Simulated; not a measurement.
# 1T-SnF₂ monolayer: how its atoms lie

1T-SnF₂ monolayer; a = 3.806 Å in the plane. This is the relaxed structure, by LDA.

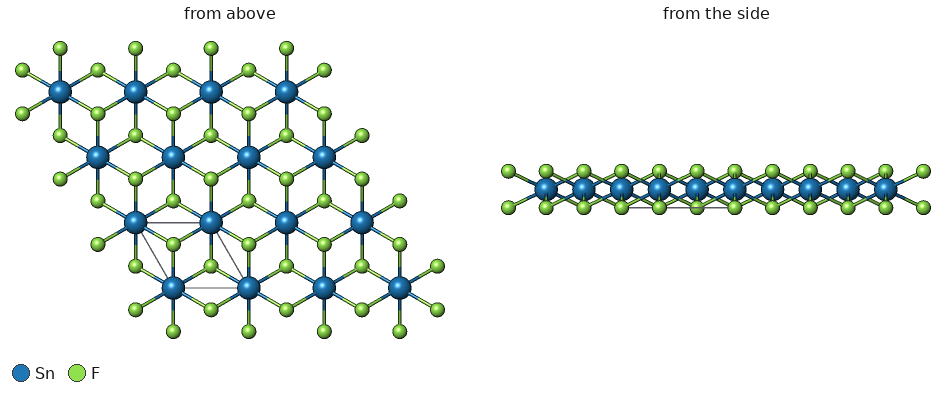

From bottom to top the planes hold F, Sn, F, and the layer measures 1.84 Å from the lowest to the highest nuclei. Each Sn has six F neighbours, 2.38 Å away.

Run time: 35 s on 4 threads of AMD EPYC 7B13 (Zen 3), shared host (cell relaxation, LDA, SnF2, 3 atoms, k-mesh 12×12×1, cutoff 420 eV).
